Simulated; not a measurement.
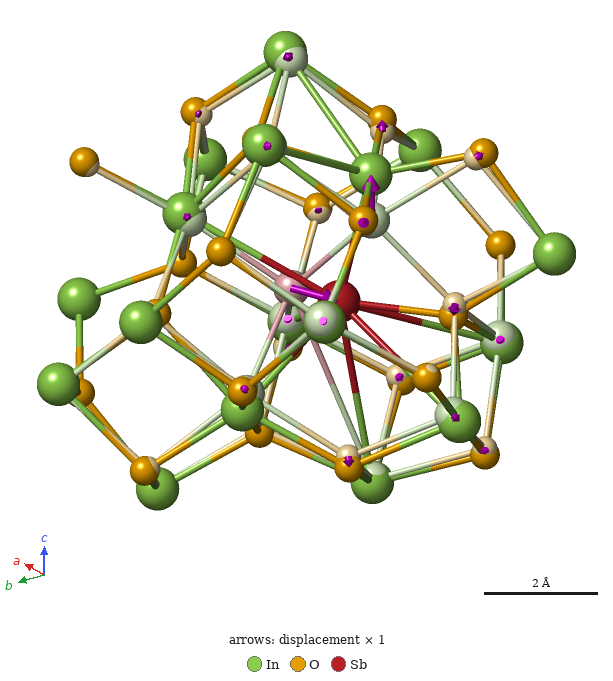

This is a relaxation of a defect cell of composition In$_{32}$O$_{47}$Sb. The starting structure is drawn faded, the final one solid; purple arrows show the displacements, at their true length.

The picture is a ball-and-stick view of the atoms within 5.0 Å of the atom that moves most (axes of the cell of the calculation (origin shifted)), seen from a free direction.

Theory: DFT, PBEsol, PAW, plane waves. (plane-wave cutoff 420 eV; k-point mesh 1 × 1 × 1; mesh shifted by (0.25, 0.25, 0.25); collinear spin; atoms relaxed in a fixed cell; force threshold 0.03 eV/Å; at most 80 steps)

Question: What did the optimiser do to the structure, and how much energy did it gain?

Answer: The largest move is that of the Sb atom, 0.93 Å roughly along [−2 −1 0]. Largest moves by element: Sb 0.93 Å, In 0.88 Å, O 0.28 Å. The cell doesn't change. Some distances before and after: In–Sb 2.220 → 3.181 Å, O–Sb 3.000 → 2.065 Å, In–O 2.140 → 3.011 Å, In–Sb 4.020 → 3.325 Å. New bonds form, among them: O–Sb (3.00 → 2.07 Å). Bonds break, among them: In–O (2.14 → 3.01 Å). Among the angles between lasting bonds that change: O–In–Sb 166.2° → 116.2°, O–In–O 111.0° → 150.7°, O–In–O 136.7° → 175.4°. Over 10 geometry steps the energy falls by 9.790 eV per cell of the calculation. Largest force component: 11 eV/Å at the start, 0.015 eV/Å at the end. The run took 14 s on 1 × NVIDIA GB200 with 8 threads of Arm Neoverse-V2, peak memory 2.1 GiB.
